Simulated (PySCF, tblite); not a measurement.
# C2H7FGe, a complex of two parts: NMR shifts, interaction energy, spin-spin couplings and core binding energies, part 3 of 3

tblite 0.8.0 and PySCF 2.14.0. Atoms count from 0, parts from 1. Earlier steps stand in the parts before.

### Step 8. J couplings: B3LYP/pcSseg-1+pcJ-1

What the job is given:

```
{"job": {"kind": "j", "xc": "B3LYP", "basis": "pcJ-1"}, "charge": 0, "multiplicity": 1, "parts": [{"atoms": "0-4", "charge": 0, "multiplicity": 1}, {"atoms": "5-10", "charge": 0, "multiplicity": 1}]}
Ge    -0.124043     0.373795     0.331219
F      1.574951    -0.086999     0.215205
H     -0.927137    -0.902060     0.057523
H     -0.328009     1.443667    -0.750145
H     -0.320438     0.916948     1.750203
C      0.100871    -2.886458     2.614361
C      1.098185    -2.054250     2.909374
H     -0.573218    -3.269689     3.384053
H     -0.077180    -3.224966     1.590773
H      1.275572    -1.723701     3.935689
H      1.772048    -1.670275     2.140062
```

With the program's defaults for keys left out, this is: B3LYP/pcJ-1 Ge:pcSseg-1 indirect spin-spin coupling, non-relativistic, gas phase.

The program printed:

```text
coarse grid: 40384 points
cycle   1  E = -2256.9807700344  dE = -7.431e-01  |g| = 1.132e+00  |ddm| = 2.563e+00
cycle   2  E = -2256.7349698665  dE =  2.458e-01  |g| = 1.690e+00  |ddm| = 1.482e+00
cycle   3  E = -2257.0956831767  dE = -3.607e-01  |g| = 3.094e-01  |ddm| = 1.086e+00
cycle   4  E = -2257.1088439225  dE = -1.316e-02  |g| = 6.639e-02  |ddm| = 1.836e-01
cycle   5  E = -2257.1093172950  dE = -4.734e-04  |g| = 6.997e-03  |ddm| = 3.674e-02
cycle   6  E = -2257.1093194985  dE = -2.203e-06  |g| = 5.094e-03  |ddm| = 7.608e-03
cycle   7  E = -2257.1093260742  dE = -6.576e-06  |g| = 6.330e-04  |ddm| = 3.469e-03
final grid: 84664 points
cycle   8  E = -2257.1092858908  dE =  7.290e-08  |g| = 9.989e-04  |ddm| = 1.395e-03
cycle   9  E = -2257.1092855004  dE =  3.904e-07  |g| = 1.661e-03  |ddm| = 1.614e-03
cycle  10  E = -2257.1092860769  dE = -5.765e-07  |g| = 1.782e-04  |ddm| = 1.033e-03
cycle  11  E = -2257.1092860825  dE = -5.553e-09  |g| = 1.205e-05  |ddm| = 1.118e-04
cycle  12  E = -2257.1092860825  dE = -3.547e-11  |g| = 7.581e-06  |ddm| = 1.740e-05
converged SCF energy = -2257.1092860825

Indirect spin-spin couplings (Hz)
  i      j    bonds     total        FC       PSO       DSO        SD
  1 F    2 H    2     33.105    34.654     2.347    -2.681    -1.216
  1 F    3 H    2     37.390    38.909     2.411    -2.645    -1.284
  1 F    4 H    2     32.334    33.937     2.326    -2.705    -1.224
  1 F    6 C   99      6.908     6.803    -0.392     0.210     0.287
  1 F    7 H   99      1.031     0.953     0.752    -0.695     0.022
  1 F    8 H   99      0.541     0.249    -0.114     0.451    -0.045
  1 F    9 H   99      1.668     1.392     0.387    -0.130     0.018
  1 F   10 H   99      4.424     3.419    -2.191     2.524     0.672
  2 H    3 H    2     29.790    33.498     1.245    -4.953         -
  2 H    4 H    2     27.570    31.352     1.212    -4.994         -
  2 H    5 C   99      0.711     0.541    -0.136     0.342    -0.036
  2 H    6 C   99      0.252     0.157    -0.049     0.128     0.016
  2 H    7 H   99      0.527     0.017     0.224     0.286         -
  2 H    8 H   99      1.251     0.060    -1.236     2.427         -
  2 H   10 H   99      0.190     0.036    -0.332     0.485         -
  3 H    4 H    2     30.152    33.891     1.263    -5.002         -
  3 H    6 C   99     -0.278     0.087     0.163    -0.522    -0.006
  3 H    7 H   99     -0.968    -0.041     0.650    -1.577         -
  3 H    8 H   99     -1.130     0.162     0.432    -1.724         -
  3 H    9 H   99     -1.058     0.004     0.689    -1.751         -
  3 H   10 H   99     -1.651     0.042     0.646    -2.340         -
  4 H    5 C   99      0.348     0.143     0.020     0.097     0.088
  4 H    6 C   99      0.423     0.279    -0.064     0.276    -0.068
  4 H    7 H   99      0.200    -0.064     0.208     0.056         -
  4 H    8 H   99     -0.197    -0.083     0.135    -0.249         -
  4 H    9 H   99      0.671     0.057    -0.200     0.813         -
  4 H   10 H   99      0.689     0.309    -0.440     0.821         -
  5 C    6 C    1     77.819    83.861   -10.210     0.097     4.070
  5 C    7 H    1    166.172   164.826     0.467     0.506     0.373
  5 C    8 H    1    166.369   165.008     0.440     0.546     0.375
  5 C    9 H    2     -1.673     0.175    -1.241    -0.598    -0.009
  5 C   10 H    2     -1.428     0.333    -1.225    -0.537     0.001
  6 C    7 H    2     -1.987    -0.153    -1.228    -0.605    -0.001
  6 C    8 H    2     -1.163     0.678    -1.267    -0.566    -0.008
  6 C    9 H    1    164.360   163.033     0.428     0.537     0.362
  6 C   10 H    1    171.437   170.180     0.222     0.622     0.412
  7 H    9 H    3     12.974    13.399     0.404    -0.828         -
  7 H   10 H    3     20.512    20.911     2.722    -3.120         -
  8 H    9 H    3     20.448    20.890     2.767    -3.209         -
  8 H   10 H    3     13.059    13.297     0.249    -0.487         -
  9 H   10 H    2      2.770     2.328     3.635    -3.193         -

== part 1 alone, relaxed ==
coarse grid: 20136 points
cycle   1  E = -2178.4000916125  dE = -7.224e-01  |g| = 1.100e+00  |ddm| = 1.875e+00
cycle   2  E = -2178.1466290791  dE =  2.535e-01  |g| = 1.685e+00  |ddm| = 1.430e+00
cycle   3  E = -2178.4967429017  dE = -3.501e-01  |g| = 2.968e-01  |ddm| = 1.077e+00
cycle   4  E = -2178.5084070495  dE = -1.166e-02  |g| = 6.556e-02  |ddm| = 1.665e-01
cycle   5  E = -2178.5087719639  dE = -3.649e-04  |g| = 6.160e-03  |ddm| = 3.338e-02
cycle   6  E = -2178.5087772875  dE = -5.324e-06  |g| = 8.378e-04  |ddm| = 5.587e-03
final grid: 40760 points
cycle   7  E = -2178.5087764602  dE =  2.659e-08  |g| = 1.181e-03  |ddm| = 1.625e-03
cycle   8  E = -2178.5087762589  dE =  2.013e-07  |g| = 1.750e-03  |ddm| = 1.630e-03
cycle   9  E = -2178.5087766300  dE = -3.711e-07  |g| = 1.959e-04  |ddm| = 9.036e-04
cycle  10  E = -2178.5087766350  dE = -5.009e-09  |g| = 1.681e-05  |ddm| = 1.143e-04
cycle  11  E = -2178.5087766351  dE = -9.186e-11  |g| = 8.324e-07  |ddm| = 2.607e-05
converged SCF energy = -2178.5087766351

Indirect spin-spin couplings (Hz)
  i      j    bonds     total        FC       PSO       DSO        SD
  1 F    2 H    2     34.099    35.840     2.347    -2.817    -1.271
  1 F    3 H    2     33.760    35.503     2.364    -2.835    -1.273
  1 F    4 H    2     34.083    35.823     2.346    -2.817    -1.270
  2 H    3 H    2     28.793    32.484     1.337    -5.088     0.061
  2 H    4 H    2     28.737    32.436     1.340    -5.100     0.060
  3 H    4 H    2     28.797    32.487     1.337    -5.088     0.061

== part 2 alone, relaxed ==
coarse grid: 4656 points
cycle   1  E = -78.5585718669  dE = -2.425e-02  |g| = 2.932e-01  |ddm| = 1.737e+00
cycle   2  E = -78.5540766765  dE =  4.495e-03  |g| = 3.238e-01  |ddm| = 4.543e-01
cycle   3  E = -78.5817841564  dE = -2.771e-02  |g| = 4.401e-03  |ddm| = 2.339e-01
cycle   4  E = -78.5817878622  dE = -3.706e-06  |g| = 5.419e-04  |ddm| = 3.312e-03
final grid: 43904 points
cycle   5  E = -78.5986264005  dE = -3.652e-05  |g| = 3.889e-03  |ddm| = 8.676e-03
cycle   6  E = -78.5986256218  dE =  7.787e-07  |g| = 4.246e-03  |ddm| = 5.581e-03
cycle   7  E = -78.5986302955  dE = -4.674e-06  |g| = 7.170e-05  |ddm| = 2.945e-03
cycle   8  E = -78.5986302958  dE = -3.381e-10  |g| = 2.129e-05  |ddm| = 3.896e-05
converged SCF energy = -78.5986302958

Indirect spin-spin couplings (Hz)
  i      j    bonds     total        FC       PSO       DSO        SD
  0 C    1 C    1     79.427    85.374   -10.193     0.068     4.178
  0 C    2 H    1    166.761   165.467     0.488     0.435     0.372
  0 C    3 H    1    166.766   165.472     0.488     0.435     0.372
  0 C    4 H    2     -1.651     0.231    -1.193    -0.680    -0.010
  0 C    5 H    2     -1.650     0.232    -1.193    -0.680    -0.010
  1 C    2 H    2     -1.651     0.232    -1.193    -0.680    -0.010
  1 C    3 H    2     -1.649     0.233    -1.193    -0.680    -0.010
  1 C    4 H    1    166.763   165.468     0.488     0.435     0.372
  1 C    5 H    1    166.767   165.473     0.488     0.435     0.372
  2 H    4 H    3     12.662    13.240     0.503    -1.042    -0.040
  2 H    5 H    3     20.504    20.806     2.885    -3.477     0.290
  3 H    4 H    3     20.505    20.807     2.885    -3.477     0.290
  3 H    5 H    3     12.659    13.238     0.504    -1.043    -0.040
  4 H    5 H    2      2.816     2.416     3.899    -3.707     0.209
```

It took 37 s on 1 thread of Intel Xeon Platinum 8259CL at 2.50GHz, shared host; peak memory 0.87 GiB.

A choice of the couplings up to four bonds, sorted by the number of bonds; isotopes 13C, 19F, 1H:

```
  pair  bonds  J (Hz)  Fermi contact (Hz)  dihedral (°)
C6–H10      1   171.4               170.2             –
 C5–H8      1   166.4               165.0             –
 C5–H7      1   166.2               164.8             –
 C6–H9      1   164.4               163.0             –
 C5–C6      1    77.8                83.9             –
 F1–H3      2    37.4                38.9             –
 F1–H2      2    33.1                34.7             –
 F1–H4      2    32.3                33.9             –
 H3–H4      2    30.2                33.9             –
 H2–H3      2    29.8                33.5             –
 H2–H4      2    27.6                31.4             –
H9–H10      2     2.8                 2.3             –
 C6–H7      2    -2.0                -0.2             –
 C5–H9      2    -1.7                 0.2             –
H7–H10      3    20.5                20.9          -180
 H8–H9      3    20.4                20.9          -180
H8–H10      3    13.1                13.3             1
 H7–H9      3    13.0                13.4             0
```

The spin-dipole term was solved for some atoms only; pairs without it lack that part.

The response was solved for the nuclei of C, F, H alone, so couplings that need other nuclei can be missing.

Quadrupole couplings from the field gradients of the same density:

```csv
atom,isotope,eQq/h (MHz),η
Ge0,73Ge,-101.8,0.03
```

What binding changes (parts relaxed alone, same level, their own basis):

```csv
pair,alone (Hz),in the cluster,change (Hz)
C6–H10,166.8,171.4,+4.7
F1–H3,33.8,37.4,+3.6
C6–H9,166.8,164.4,-2.4
F1–H4,34.1,32.3,-1.7
C5–C6,79.4,77.8,-1.6
H3–H4,28.8,30.2,+1.4
```

### Step 9. Core holes by ΔSCF: SCAN, X2C

Same as in step 8 but for these lines:

```diff
@@ -1,2 +1,2 @@
-{"job": {"kind": "j", "xc": "B3LYP", "basis": "pcJ-1"}, "charge": 0, "multiplicity": 1, "parts": [{"atoms": "0-4", "charge": 0, "multiplicity": 1}, {"atoms": "5-10", "charge": 0, "multiplicity": 1}]}
+{"job": {"kind": "xps", "holes": 3}, "charge": 0, "multiplicity": 1, "parts": [{"atoms": "0-4", "charge": 0, "multiplicity": 1}, {"atoms": "5-10", "charge": 0, "multiplicity": 1}]}
 Ge    -0.124043     0.373795     0.331219
```

Method: delta-SCF UKS SCAN, pcX-2 on the ionised atom, pcseg-1 elsewhere, spin-free X2C.

The program printed:

```text
ground state, core basis on atom 1 (F), 135 functions
  cycle   1  E = -2274.17802501  |g| = 7.53e-01
  cycle   2  E = -2273.78085522  |g| = 1.73e+00
  cycle   3  E = -2274.27120663  |g| = 1.80e-01
  cycle   4  E = -2274.27878933  |g| = 5.49e-02
  cycle   5  E = -2274.27942229  |g| = 1.50e-02
  cycle   6  E = -2274.27943895  |g| = 1.01e-02
  cycle   7  E = -2274.27946927  |g| = 2.23e-03
  cycle   8  E = -2274.27947008  |g| = 4.27e-04
  E(ground) = -2274.41112392 Eh
hole in F 1s of atom 1
  cycle   1  E = -2247.96438757  |g| = 2.59e+00
  cycle   2  E = -2246.94326089  |g| = 2.33e+00
  cycle   3  E = -2248.21126939  |g| = 9.87e-01
  cycle   4  E = -2248.84217364  |g| = 2.45e-01
  cycle   5  E = -2248.86266385  |g| = 1.15e-01
  cycle   6  E = -2248.86769393  |g| = 6.42e-02
  cycle   7  E = -2248.86992207  |g| = 1.28e-02
  cycle   8  E = -2248.87001073  |g| = 3.15e-03
  cycle   9  E = -2248.87001584  |g| = 5.99e-04
  cycle  10  E = -2248.87001496  |g| = 2.31e-04
  E(ion) = -2249.00905317 Eh   <S^2> = 0.7569   hole on atom = 1.000   binding energy = 691.226 eV
ground state, core basis on atom 5 (C), 135 functions
  cycle   1  E = -2274.23577356  |g| = 9.42e-02
  cycle   2  E = -2274.23303137  |g| = 1.48e-01
  cycle   3  E = -2274.23662635  |g| = 2.13e-02
  cycle   4  E = -2274.23670783  |g| = 4.13e-03
  cycle   5  E = -2274.23671308  |g| = 1.88e-03
  cycle   6  E = -2274.23671055  |g| = 2.84e-04
  E(ground) = -2274.36621485 Eh
hole in C 1s of atom 5
  cycle   1  E = -2262.99178800  |g| = 1.50e+00
  cycle   2  E = -2261.05966423  |g| = 2.02e+00
  cycle   3  E = -2263.30962380  |g| = 6.98e-01
  cycle   4  E = -2263.48065262  |g| = 4.12e-01
  cycle   5  E = -2263.54848080  |g| = 1.45e-01
  cycle   6  E = -2263.55613443  |g| = 4.31e-02
  cycle   7  E = -2263.55679158  |g| = 1.91e-02
  cycle   8  E = -2263.55699612  |g| = 5.96e-03
  cycle   9  E = -2263.55703946  |g| = 2.94e-03
  cycle  10  E = -2263.55705396  |g| = 1.35e-03
  cycle  11  E = -2263.55706327  |g| = 5.47e-04
  cycle  12  E = -2263.55706124  |g| = 2.38e-04
  E(ion) = -2263.68595730 Eh   <S^2> = 0.7989   hole on atom = 1.000   binding energy = 290.625 eV
ground state, core basis on atom 6 (C), 135 functions
  cycle   1  E = -2274.23650769  |g| = 6.19e-02
  cycle   2  E = -2274.23564288  |g| = 6.41e-02
  cycle   3  E = -2274.23639228  |g| = 3.61e-02
  cycle   4  E = -2274.23675448  |g| = 1.66e-03
  cycle   5  E = -2274.23675605  |g| = 7.90e-04
  cycle   6  E = -2274.23675683  |g| = 3.14e-04
  E(ground) = -2274.36624826 Eh
hole in C 1s of atom 6
  cycle   1  E = -2262.99364226  |g| = 1.50e+00
  cycle   2  E = -2261.14537253  |g| = 2.02e+00
  cycle   3  E = -2263.34891001  |g| = 6.08e-01
  cycle   4  E = -2263.47520645  |g| = 4.27e-01
  cycle   5  E = -2263.55034190  |g| = 1.42e-01
  cycle   6  E = -2263.55793354  |g| = 4.72e-02
  cycle   7  E = -2263.55870753  |g| = 1.89e-02
  cycle   8  E = -2263.55890789  |g| = 5.96e-03
  cycle   9  E = -2263.55895913  |g| = 3.12e-03
  cycle  10  E = -2263.55898095  |g| = 1.68e-03
  cycle  11  E = -2263.55899132  |g| = 7.71e-04
  cycle  12  E = -2263.55899195  |g| = 3.59e-04
  E(ion) = -2263.68789400 Eh   <S^2> = 0.8029   hole on atom = 1.000   binding energy = 290.573 eV

== part 1 alone, relaxed ==
ground state, core basis on atom 1 (F), 87 functions
  cycle   1  E = -2195.65286575  |g| = 6.90e-01
  cycle   2  E = -2195.25167805  |g| = 1.72e+00
  cycle   3  E = -2195.72550125  |g| = 6.49e-02
  cycle   4  E = -2195.72634085  |g| = 3.63e-02
  cycle   5  E = -2195.72659821  |g| = 9.55e-03
  cycle   6  E = -2195.72662188  |g| = 9.11e-04
  cycle   7  E = -2195.72662185  |g| = 1.10e-04
  E(ground) = -2195.85372043 Eh
hole in F 1s of atom 1
  cycle   1  E = -2169.41255527  |g| = 2.59e+00
  cycle   2  E = -2169.43046531  |g| = 2.10e+00
  cycle   3  E = -2170.30095574  |g| = 2.33e-01
  cycle   4  E = -2170.31247578  |g| = 3.22e-02
  cycle   5  E = -2170.31293105  |g| = 1.52e-02
  cycle   6  E = -2170.31306981  |g| = 3.11e-03
  cycle   7  E = -2170.31307145  |g| = 7.93e-04
  cycle   8  E = -2170.31307369  |g| = 1.53e-04
  E(ion) = -2170.44731754 Eh   <S^2> = 0.7569   hole on atom = 1.000   binding energy = 691.343 eV

== part 2 alone, relaxed ==
ground state, core basis on atom 0 (C), 79 functions
  cycle   1  E = -78.54114950  |g| = 3.47e-01
  cycle   2  E = -78.52597776  |g| = 4.19e-01
  cycle   3  E = -78.57439027  |g| = 8.12e-03
  cycle   4  E = -78.57440237  |g| = 2.19e-03
  cycle   5  E = -78.57440328  |g| = 1.35e-03
  cycle   6  E = -78.57440348  |g| = 9.89e-04
  cycle   7  E = -78.57440337  |g| = 2.06e-05
  E(ground) = -78.57594997 Eh
hole in C 1s of atom 0
  cycle   1  E = -67.32906115  |g| = 1.50e+00
  cycle   2  E = -66.74414598  |g| = 1.75e+00
  cycle   3  E = -67.78946693  |g| = 4.66e-01
  cycle   4  E = -67.85486912  |g| = 2.50e-01
  cycle   5  E = -67.88922936  |g| = 3.54e-02
  cycle   6  E = -67.88987965  |g| = 8.13e-03
  cycle   7  E = -67.88999915  |g| = 4.26e-03
  cycle   8  E = -67.89005263  |g| = 2.60e-03
  cycle   9  E = -67.89007399  |g| = 7.82e-04
  cycle  10  E = -67.89007583  |g| = 3.55e-04
  E(ion) = -67.89088792 Eh   <S^2> = 0.8042   hole on atom = 1.000   binding energy = 290.755 eV
ground state, core basis on atom 1 (C), 79 functions
  cycle   1  E = -78.57416771  |g| = 6.17e-02
  cycle   2  E = -78.57332241  |g| = 6.32e-02
  cycle   3  E = -78.57403023  |g| = 3.66e-02
  cycle   4  E = -78.57440264  |g| = 1.29e-03
  cycle   5  E = -78.57440363  |g| = 4.50e-04
  E(ground) = -78.57595331 Eh
hole in C 1s of atom 1
  cycle   1  E = -67.32903427  |g| = 1.50e+00
  cycle   2  E = -66.74422619  |g| = 1.75e+00
  cycle   3  E = -67.78941598  |g| = 4.67e-01
  cycle   4  E = -67.85484672  |g| = 2.50e-01
  cycle   5  E = -67.88923148  |g| = 3.54e-02
  cycle   6  E = -67.88988170  |g| = 8.13e-03
  cycle   7  E = -67.89000097  |g| = 4.26e-03
  cycle   8  E = -67.89005482  |g| = 2.60e-03
  cycle   9  E = -67.89007593  |g| = 7.82e-04
  cycle  10  E = -67.89007795  |g| = 3.55e-04
  E(ion) = -67.89088990 Eh   <S^2> = 0.8042   hole on atom = 1.000   binding energy = 290.755 eV
```

It took 26 s on 1 thread of Intel Xeon Platinum 8259CL at 2.50GHz, shared host; peak memory 0.51 GiB.

Binding energies by hole, beside the orbital energy of the ground state; the difference holds orbital relaxation and, for a density functional, its self-interaction error:

```
     hole  stands for              environment  ΔSCF (eV)  −ε (eV)   ⟨S²⟩
F1s on F1          F1    fluorine bonded to Ge     691.23    665.6  0.757
C1s on C5          C5  carbon bonded to C, 2 H     290.62    273.6  0.799
C1s on C6          C6  carbon bonded to C, 2 H     290.57    273.6  0.803
```

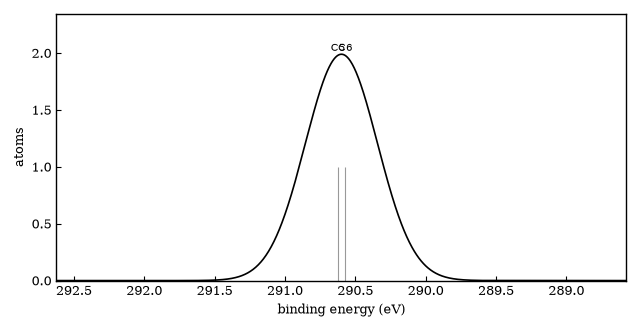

The C1s photoelectron lines, weighted by the number of atoms. Lines are broadened to a width of 0.60 eV (Gaussian).

Against the parts alone, each relaxed by itself:

```csv
hole,alone (eV),in the cluster,change (eV)
F1s on F1,691.34,691.23,-0.12
C1s on C5,290.76,290.62,-0.13
C1s on C6,290.76,290.57,-0.18
```

### Step 10. Side by side

Energies in kcal/mol, with wall time:

| run | counterpoise | BSSE | electrostatic | Pauli | orbital | dispersion | correlation | time |
| --- | --- | --- | --- | --- | --- | --- | --- | --- |
| wB97M-D3(BJ)/def2-TZVPD | -2.04 | 0.14 | -2.39 | 2.29 | -0.73 | -1.35 | – | 63 s |
| PBE0-D3(BJ)/def2-TZVPD | -2.20 | 0.13 | -2.27 | 2.01 | -0.80 | -1.28 | – | 35 s |
| MP2/def2-TZVPD | -1.64 | 0.90 | -2.49 | 3.10 | -0.61 | – | -2.54 | 13 s |

### Step 11. What came out

The summary covers parts 1 to 3.

| quantity | value |
| --- | --- |
| binding energy (GFN2-xTB) | -2.64 kcal/mol |
| point group | C1 |
| rotational constants (main isotopes) | 7.55, 1.58, 1.40 GHz |
| shieldings of C, H (PBE0/pcSseg-2) | C6 46.4, C5 49.2, H10 25.0, H9 25.4, H8 25.4, H7 25.5, H3 25.8, H2 25.8 ppm and more |
| largest proton shift on binding | H10, +0.53 ppm |
| interaction energy, counterpoise (wB97M-D3(BJ)/def2-TZVPD) | -2.04 kcal/mol |
| superposition error | 0.14 kcal/mol |
| binding energy (with deformation) | -1.99 kcal/mol |
| largest coupling of the table (B3LYP/pcSseg-1+pcJ-1) | ¹J(C,H) C6–H10, 171.4 Hz |
| C1s binding energies, SCAN/pcX-2 | C5 290.62, C6 290.57 eV |
| F1s binding energies, SCAN/pcX-2 | F1 691.23 eV |
| range of the interaction energy over the runs of this table | -2.20 to -1.64 kcal/mol |

At its xTB geometry the search ends with the contact Ge0···C5 (inside the van der Waals sum, 3.71 Å); 6 starts can't prove it the lowest minimum. A later relaxation moves these distances. The optimisation took 13 steps and gained 0.191 eV; among the close pairs (by a distance rule), Ge0–F1 changed most, from 1.706 to 1.764 Å. No frequency check was run at this level, so the end point may be a saddle. At PBE0/pcSseg-2: The widest tensor belongs to Ge0: span 332 ppm, with a paramagnetic part of -1392 ppm. On binding (GIAO PBE0/pcSseg-2 NMR shielding, non-relativistic, gas phase), H10 moves most among the protons, 0.53 ppm downfield. Of the attraction, electrostatic 53 %, dispersion 30 %, orbital 16 %; Pauli repulsion takes back 2.29 kcal/mol. Of the pairs tabulated at B3LYP/pcSseg-1+pcJ-1, C6–H10 couples most strongly (171.4 Hz; Fermi contact 170.2 Hz). The C1s levels computed lie within 0.05 eV of one another, too close to rank. Binding moves the C1s level of C6 by -0.18 eV. The interaction energy runs from -2.20 (PBE0-D3(BJ)/def2-TZVPD) to -1.64 kcal/mol (MP2/def2-TZVPD). Spin-orbit coupling is left out, which matters for shieldings and couplings at and beside the heavy atoms.
